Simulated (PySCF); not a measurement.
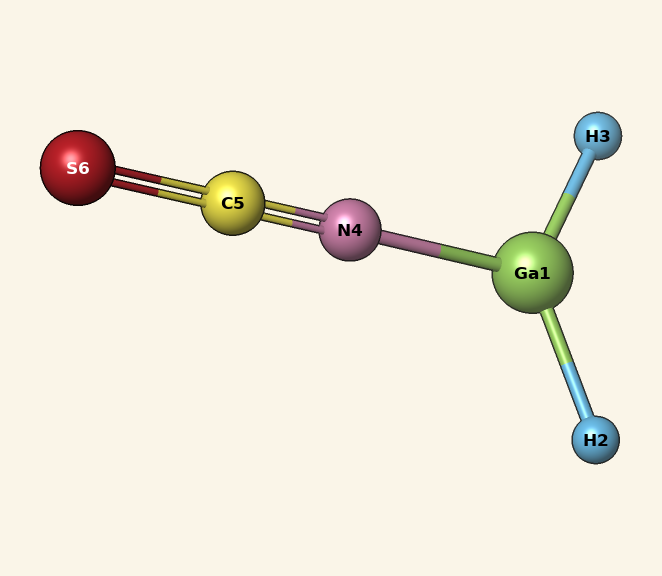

The computed structure is the end point of a PBE0-D3(BJ)/def2-SVP optimisation. No frequency run is at hand to confirm it as a minimum. Properties computed with PBE/pcJ-1 (pcSseg-1 on Ga) indirect spin-spin coupling, non-relativistic, gas phase (PySCF 2.14.0). Isotopes: 13C, 1H, 15N, 33S.

Give the spin–spin coupling constants of these pairs, with the number of bonds between them: C5/S6, H2/N4, H2/H3, H3/N4, N4/S6, H3/C5.

| pair | bonds apart | J (Hz) |
| --- | --- | --- |
| C5, S6 | 1 | −33.8 |
| H2, N4 | 2 | −12.9 |
| H2, H3 | 2 | 70.5 |
| H3, N4 | 2 | −13.1 |
| N4, S6 | 2 | 1.0 |
| H3, C5 | 3 | 4.6 |

Timing: the PBE/pcJ-1 Ga:pcSseg-1 indirect spin-spin coupling run behind this (6 atoms in its input) needed 20 s on one thread (processor not recorded).
